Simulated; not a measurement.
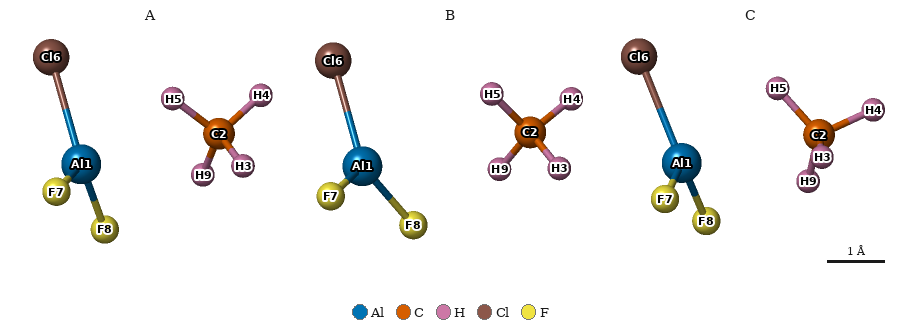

3 geometries from one relaxation of CH$_{4}$AlClF$_{2}$, in shuffled order. Style: ball-and-stick. Shown at a tilt.

The run was meant to prepare an end point of a later path (reaction) calculation, from a guessed geometry; whether the relaxed structure still is that end point isn't judged here.

These are results of an electronic-structure code, RKS B3LYP-D4/def2-SVP, not measurements. Set-up: no spin polarisation; force threshold 0.03 eV/Å; at most 50 steps.

Question: Order the frames from highest to lowest energy.

Answer: B, A, C. They are steps 0, 6, 16, at +3.13 kcal/mol, +0.45 kcal/mol relative to the last. The largest move after the best rigid fit is that of H3, 0.73 Å. By element the largest moves are H 0.73 Å, F 0.62 Å, Al 0.36 Å, Cl 0.34 Å, C 0.21 Å. Among the contacts that change: Al1–H5 2.979 → 2.259 Å, Al1–C2 3.159 → 2.591 Å, Al1–H9 2.436 → 2.265 Å, Al1–Cl6 2.073 → 2.090 Å. Among the angles between lasting bonds that change: H4–C2–H5 109.0° → 105.6°, H5–C2–H9 111.6° → 114.2°, H4–C2–H9 108.2° → 106.0°. The energy falls by 3.13 kcal/mol in 14 accepted moves (16 points after the start). The largest force component goes from 0.44 to 0.016 eV/Å. The line search rejected the trial steps at points 1, 10 of the run, counted from 0. The forces were under the threshold at step 13 (counted from 0), but the run went on from there. The run took 46 s on 2 threads of Intel(R) Xeon(R) Platinum 8259CL CPU @ 2.50GHz (Skylake/Cascade Lake), with other jobs on the host, peak memory 0.23 GiB.
